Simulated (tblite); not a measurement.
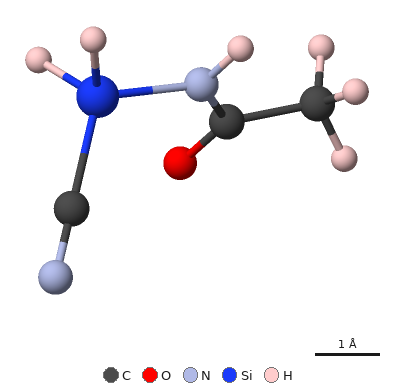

Starting structure of C3H6N2OSi. The picture is a ball-and-stick view, seen at a tilt.

Method: tblite, GFN2-xTB geometry optimisation, gas phase.

```xyz
13

C    -2.2488   -0.1328   -0.0700
C    -0.7948   -0.2644   -0.3896
O    -0.3851   -0.5377   -1.5060
N     0.0168   -0.0967    0.7039
Si    1.7528   -0.2208    0.5678
C     2.5144    1.1465   -0.4758
N     3.0070    2.0194   -1.0761
H    -2.7643    0.3091   -0.9274
H    -2.4152    0.5189    0.7949
H    -2.6774   -1.1195    0.1481
H    -0.3451    0.1005    1.6295
H     2.2390   -0.1378    1.9625
H     2.0964   -1.5841    0.1061
```

Q: What does the optimiser find from here?

A: Over 121 geometry steps the energy falls by 5.20 kcal/mol. The largest move after the best rigid fit is that of H9, 0.63 Å. By element the largest moves are H 0.63 Å, N 0.38 Å, O 0.37 Å, C 0.23 Å, Si 0.15 Å. Among the contacts that change: O3–Si5 2.995 → 2.630 Å, Si5–H13 1.480 → 1.453 Å, C6–N7 1.168 → 1.145 Å, C2–N4 1.372 → 1.351 Å. Among the angles between lasting bonds that change: Si5–N4–H11 116.1° → 127.3°, H12–Si5–H13 105.6° → 115.2°, C2–N4–Si5 121.2° → 112.1°. Among other motions, groups turn about C1–C2 by about 35°.

The structure at the end:

```xyz
13

C    -2.1959   -0.0608   -0.1276
C    -0.7070   -0.2171   -0.2599
O    -0.1174   -0.3665   -1.3132
N     0.0345   -0.1886    0.8694
Si    1.7502   -0.3673    0.5380
C     2.2933    1.1300   -0.4341
N     2.6387    2.0624   -1.0014
H    -2.6597   -0.1412   -1.1065
H    -2.4237    0.9141    0.3000
H    -2.5954   -0.8302    0.5303
H    -0.4042   -0.0727    1.7680
H     2.3402   -0.2601    1.8754
H     2.0422   -1.6015   -0.1704
```

After the run, drawn alike:

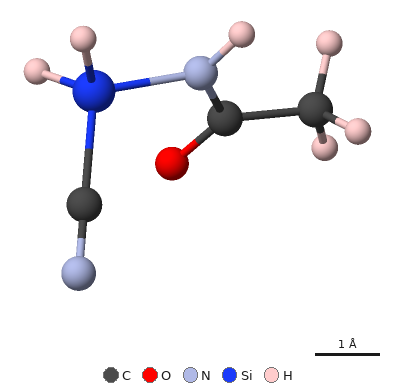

Run time: the GFN2-xTB geometry optimisation behind this (13 atoms in its input) took 1.2 s of wall time on one thread of Arm Neoverse N1, with a peak memory of 0.18 GiB. The host was shared with other jobs, which can slow a run.
